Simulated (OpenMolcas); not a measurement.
# CF: excited-state calculation (part 1 of 3)

The run: excited-state calculation of CF, multiplicity 2. Method and program: CASPT2/ANO-RCC-VDZP, DKH2 (OpenMolcas 26.06).

The geometry comes from this level: PBE0-D4/def2-TZVP.

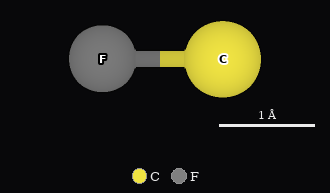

Fig. 1: The input geometry (ball-and-stick view, seen on its broad side). Bond lengths as drawn: C–F 1.27 Å.

### Input
```
* CF CASPT2

&GATEWAY
 Coord=struct.xyz
 Basis=ANO-RCC-VDZP
 Group=NoSym
 RICD

&SEWARD

&RASSCF
 FileOrb=$CurrDir/step2.RasOrb
 Spin=2
 Nactel=11 0 0
 Inactive=2
 Ras2=8
 CIRoot=4 4 1
 OrbListing=NoCore

&CASPT2
 Multistate=all
 NoMultistate
 IPEA=0
 Imaginary=0.3
 FockType=G3
```

### File struct.xyz
```
2

C      0.000000     0.000000     0.003080
F      0.000000     0.000000     1.271320
```

Command:
```bash
export MOLCAS_MEM=1860
pymolcas step15.input > step15.log
```

### Output
```
--- Start Module: gateway ---

                                              &GATEWAY

                       available to each process: 1.9 GB of memory, 1 thread

++    Symmetry information:
      ---------------------

                    Character Table for C1

                             E
                    a        1  x, y, xy, Rz, z, xz, Ry, yz, Rx, I
--

++    Basis set information:
      ----------------------

      Basis set label: C.ANO-RCC...3S2P1D.

      Electronic valence basis set:
      ------------------
      Associated Effective Charge   6.000000 au
      Associated Actual Charge      6.000000 au
      Nuclear Model: Point charge

      Shell  nPrim  nBasis  Cartesian Spherical Contaminant
         s      14       3        X
         p       9       2        X
         d       4       1                 X

      Basis set label: F.ANO-RCC...3S2P1D.

      Electronic valence basis set:
      ------------------
      Associated Effective Charge   9.000000 au
      Associated Actual Charge      9.000000 au
      Nuclear Model: Point charge

      Shell  nPrim  nBasis  Cartesian Spherical Contaminant
         s      14       3        X
         p       9       2        X
         d       4       1                 X
--

++    Molecular structure info:
      -------------------------

                    ************************************************
                    **** Cartesian Coordinates / bohr, angstrom ****
                    ************************************************

     Center  Label                x              y              z                     x              y              z
        1      C1               0.000000       0.000000       0.005820              0.000000       0.000000       0.003080
        2      F2               0.000000       0.000000       2.402447              0.000000       0.000000       1.271320
--

            Nuclear Potential Energy             22.53167332 au

--- Stop Module: gateway /rc=_RC_ALL_IS_WELL_ ---

--- Start Module: seward ---

                                              &SEWARD

                       available to each process: 1.9 GB of memory, 1 thread

               SEWARD will generate:
                  Multipole Moment integrals up to order  2
                  Kinetic Energy integrals
                  Nuclear Attraction integrals (point charge)
                  One-Electron Hamiltonian integrals
                  Velocity integrals
                  Relativistic Douglas-Kroll-Hess integrals:
                    - Parametrization         : EXP
                    - DKH order of Hamiltonian: 2
                    - DKH order of Properties : 0
                         - multipole moment operators
                         - electric potential operators
                         - contact operators
                  Orbital angular momentum around (  0.0000   0.0000   1.4747 )
                  Velocity quadrupole around (  0.0000   0.0000   1.4747 )
                  Atomic mean-field integrals
                  RI decomposed two-electron repulsion integrals stored Cholesky style
                   - acCD auxiliary basis
                   - CD Threshold:   1.00E-04

                   Integrals are discarded if absolute value <: 1.00E-14
                   Integral cutoff threshold is set to       <: 1.00E-16

            Nuclear Potential Energy             22.53167332 au

      Basis set specifications :
      Symmetry species         a
      Basis functions           28

--- Stop Module: seward /rc=_RC_ALL_IS_WELL_ ---

--- Start Module: rasscf ---

                                              &RASSCF

                       available to each process: 1.9 GB of memory, 1 thread

      Header of the ONEINT file:
      --------------------------

      OrdInt status: non-squared

      Cartesian coordinates in angstrom:
      -----------------------------------------------------
      No.  Label        X            Y            Z
      -----------------------------------------------------
       1   C1         0.00000000   0.00000000   0.00308000
       2   F2         0.00000000   0.00000000   1.27132000
      -----------------------------------------------------
      Nuclear repulsion energy =   22.53167332

++    Wave function specifications:
      -----------------------------

      Number of closed shell electrons           4
      Number of electrons in active shells      11
      Max number of holes in RAS1 space          0
      Max nr of electrons in RAS3 space          0
      Number of inactive orbitals                2
      Number of active orbitals                  8
      Number of secondary orbitals              18
      Spin quantum number                      0.5
      State symmetry                             1
--

++    Orbital specifications:
      -----------------------

      Symmetry species                           1
                                                 a
      Frozen orbitals                            0
      Inactive orbitals                          2
      Active orbitals                            8
      RAS1 orbitals                              0
      RAS2 orbitals                              8
      RAS3 orbitals                              0
      Secondary orbitals                        18
      Deleted orbitals                           0
      Number of basis functions                 28
--

++    CI expansion specifications:
      ----------------------------

      Number of CSFs                          1008
      Number of determinants                  1568
      Number of root(s) required                 4
      Root chosen for geometry opt.              4
      CI roots used                              1     2     3     4
      weights                                0.250 0.250 0.250 0.250
      highest root included in the CI            4
      max. size of the explicit Hamiltonian    200
--

++    Optimization specifications:
      ----------------------------

      RASSCF algorithm: LK RI/DF
      Maximum number of macro iterations       200
      Maximum number of SX iterations          100
      Threshold for RASSCF energy            1.000E-08
      Threshold for max MO rotation          1.000E-01
      Threshold for max BLB element          1.000E-04
      Level shift parameter                  5.000E-01
      Make Quasi-Newton update
--

      The MO-coefficients are taken from the file:
      step2.RasOrb
      Title: RASSCF average (pseudo-natural) orbitals

      Total molecular charge    0.00

      ************************************************************************************************************************
      *                                            Wave function control section                                             *
      ************************************************************************************************************************

                                         RASSCF iterations: Energy and convergence statistics
                                         ----------------------------------------------------

          iter iter root      energy       change     param      element    value   shift minimum  type update hh:mm:ss
 Nr of preliminary CI iterations:   5
        1   1    4    0  -137.25832775    0.00E+00  -4.62E-04    1  10 1  8.29E-05   0.00   0.00    SX    NO    0:00:00
        2   1    4    0  -137.25832777   -2.11E-08* -8.60E-05    4  23 1 -9.70E-06   0.00   0.00    SX    NO    0:00:00
        3   1    3    0  -137.25832777   -1.18E-09  -1.64E-05    4  23 1 -3.57E-06   0.00   0.00    SX    NO    0:00:00
        4   6    4    0  -137.25832901   -1.24E-06* -4.48E-04    1  10 1 -6.95E-05   0.00   0.00    SX    NO    0:00:00
        5   3    4    0  -137.25832902   -1.55E-08* -1.53E-04   10  23 1  7.38E-06   0.00   1.32    QN   YES    0:00:00
        6   2    3    0  -137.25832902   -2.04E-09   3.03E-05    7  22 1 -5.13E-06   0.00   1.15    QN   YES    0:00:00
      Convergence after  6 iterations
        7   1    3    0  -137.25832902   -1.37E-10   3.03E-05    1  10 1  2.31E-06   0.00   1.15    QN   YES    0:00:00

      ************************************************************************************************************************
                                                      Wave function printout:
                       occupation of active orbitals, and spin coupling of open shells (u,d: Spin up or down)
      ************************************************************************************************************************

      Note: transformation to natural orbitals
      has been made, which may change the order of the CSFs.

      printout of CI-coefficients larger than  0.05 for root  1
      energy=    -137.380910
      conf/sym  11111111     Coeff  Weight
             3  222220u0   0.97568 0.95195
             5  222202u0  -0.12198 0.01488
            93  2u22d2u0   0.05513 0.00304
           315  202220u2   0.06154 0.00379

      printout of CI-coefficients larger than  0.05 for root  2
      energy=    -137.380910
      conf/sym  11111111     Coeff  Weight
             1  22222u00  -0.97568 0.95195
             8  22220u20  -0.12198 0.01488
            97  2u22du20   0.05513 0.00304
           313  20222u02  -0.06154 0.00379

      printout of CI-coefficients larger than  0.05 for root  3
      energy=    -137.135748
      conf/sym  11111111     Coeff  Weight
             4  2222udu0   0.49259 0.24265
             6  2222uud0   0.85320 0.72795
           318  2022uud2   0.05945 0.00353

      printout of CI-coefficients larger than  0.05 for root  4
      energy=    -137.135748
      conf/sym  11111111     Coeff  Weight
             2  2222u200  -0.69663 0.48530
             7  2222u020   0.69663 0.48530

      Natural orbitals and occupation numbers for root  1
      sym 1:   1.999597   1.978280   1.982008   1.993118   1.956997   0.055571   1.006541   0.027888

      Natural orbitals and occupation numbers for root  2
      sym 1:   1.999597   1.978280   1.993118   1.982008   1.956997   1.006541   0.055571   0.027888

      Natural orbitals and occupation numbers for root  3
      sym 1:   1.999192   1.973235   1.989428   1.989428   1.004001   1.009945   1.009945   0.024825

      Natural orbitals and occupation numbers for root  4
      sym 1:   1.999192   1.973235   1.989428   1.989428   1.004001   1.009945   1.009945   0.024825

      ************************************************************************************************************************
      *                                                    Final results                                                     *
      ************************************************************************************************************************

++    Final optimization conditions:
      ------------------------------

      Average CI energy                            -137.25832902
      RASSCF energy for state  4                   -137.13574808
      Super-CI energy                                -0.00000000
      RASSCF energy change                            0.00000000
      Max change in MO coefficients              -3.985E-05
      Max non-diagonal density matrix element     3.031E-05
      Maximum BLB matrix element                  2.313E-06
      (orbital pair   1,  10 in symmetry   1)
      Norm of electronic gradient            6.090E-02
--

      Final state energy(ies):
      ------------------------

::    RASSCF root number  1 Total energy:   -137.38090997
::    RASSCF root number  2 Total energy:   -137.38090997
::    RASSCF root number  3 Total energy:   -137.13574808
::    RASSCF root number  4 Total energy:   -137.13574808

++    Molecular orbitals:
      -------------------

      Pseudonatural active orbitals and approximate occupation numbers

      Molecular orbitals for symmetry species 1: a

      Orbital                 1         2         3         4         5         6         7         8         9        10
      Energy           -26.3885  -11.3417   -1.6444   -1.0184   -0.7628   -0.7628   -0.4521   -0.0425   -0.0425    0.7316
      Occ. No.           2.0000    2.0000    1.9993    1.9758    1.9883    1.9883    1.4803    0.7707    0.7707    0.0267

     1 C1     1s         0.0012    0.9998   -0.0319   -0.0361   -0.0000    0.0000    0.0298   -0.0000   -0.0000   -0.0159
     2 C1     2s         0.0011   -0.0029   -0.0291    0.4349    0.0000    0.0000    0.8785    0.0000   -0.0000   -0.4059
     3 C1     3s         0.0001   -0.0017   -0.0080   -0.0536   -0.0000   -0.0000    0.0734    0.0000   -0.0000    0.1532
     4 C1     2px       -0.0000   -0.0000   -0.0000   -0.0000    0.1798    0.1036    0.0000   -0.8951   -0.5026    0.0000
     5 C1     3px        0.0000    0.0000    0.0000    0.0000   -0.0253   -0.0146   -0.0000   -0.0717   -0.0402   -0.0000
     6 C1     2py        0.0000    0.0000    0.0000   -0.0000   -0.1036    0.1798    0.0000    0.5026   -0.8951   -0.0000
     7 C1     3py       -0.0000   -0.0000   -0.0000    0.0000    0.0146   -0.0253    0.0000    0.0402   -0.0717   -0.0000
     8 C1     2pz       -0.0009    0.0014    0.0291    0.2072   -0.0000    0.0000   -0.4560   -0.0000   -0.0000   -0.9616
     9 C1     3pz        0.0003   -0.0009   -0.0158   -0.0638   -0.0000   -0.0000    0.0351    0.0000   -0.0000    0.1292
    10 C1     3d2-       0.0000   -0.0000   -0.0000   -0.0000    0.0000   -0.0000    0.0000    0.0000    0.0000    0.0000
    11 C1     3d1-       0.0000    0.0000    0.0000   -0.0000   -0.0196    0.0340   -0.0000   -0.0022    0.0039   -0.0000
    12 C1     3d0       -0.0006    0.0005    0.0148    0.0425    0.0000    0.0000   -0.0398   -0.0000    0.0000   -0.1112
    13 C1     3d1+       0.0000   -0.0000   -0.0000   -0.0000    0.0340    0.0196    0.0000    0.0039    0.0022   -0.0000
    14 C1     3d2+      -0.0000   -0.0000    0.0000    0.0000    0.0000    0.0000   -0.0000    0.0000   -0.0000   -0.0000
    15 F2     1s         0.9995   -0.0004    0.0322   -0.0249    0.0000   -0.0000   -0.0030   -0.0000    0.0000    0.0651
    16 F2     2s        -0.0322    0.0154    0.9810   -0.0444   -0.0000   -0.0000   -0.0939    0.0000    0.0000    0.5633
    17 F2     3s        -0.0005   -0.0003    0.0056   -0.0382   -0.0000   -0.0000    0.0013   -0.0000    0.0000    0.0119
    18 F2     2px       -0.0000    0.0000    0.0000   -0.0000    0.7982    0.4602   -0.0000    0.3968    0.2228   -0.0000
    19 F2     3px       -0.0000    0.0000    0.0000    0.0000   -0.0148   -0.0085   -0.0000    0.0416    0.0234    0.0000
    20 F2     2py        0.0000   -0.0000   -0.0000   -0.0000   -0.4602    0.7982   -0.0000   -0.2228    0.3968    0.0000
    21 F2     3py        0.0000   -0.0000    0.0000    0.0000    0.0085   -0.0148   -0.0000   -0.0234    0.0416    0.0000
    22 F2     2pz       -0.0064    0.0046    0.1750   -0.7053   -0.0000   -0.0000    0.3776   -0.0000   -0.0000   -0.6679
    23 F2     3pz        0.0005    0.0004   -0.0017    0.0485    0.0000    0.0000   -0.0051    0.0000   -0.0000    0.3476
    24 F2     3d2-       0.0000    0.0000   -0.0000   -0.0000    0.0000    0.0000    0.0000   -0.0000   -0.0000    0.0000
    25 F2     3d1-      -0.0000   -0.0000   -0.0000    0.0000    0.0114   -0.0198    0.0000   -0.0065    0.0115    0.0000
    26 F2     3d0       -0.0001   -0.0001    0.0027    0.0320    0.0000    0.0000   -0.0082   -0.0000   -0.0000   -0.0212
    27 F2     3d1+      -0.0000    0.0000    0.0000    0.0000   -0.0198   -0.0114   -0.0000    0.0115    0.0065   -0.0000
    28 F2     3d2+      -0.0000    0.0000   -0.0000   -0.0000    0.0000   -0.0000    0.0000   -0.0000    0.0000   -0.0000
--

      Von Neumann Entropy (Root   1) =  0.79256

      Mulliken population analysis for root number:  1
      -----------------------------------------------

++    Molecular charges:
      ------------------

      Mulliken charges per centre and basis function type
      ---------------------------------------------------
```

The OpenMolcas run behind this (2 atoms in its input) took 4.2 s on one thread of Intel Xeon 6975P-C (Granite Rapids). The host was shared with other jobs, which can slow a run.
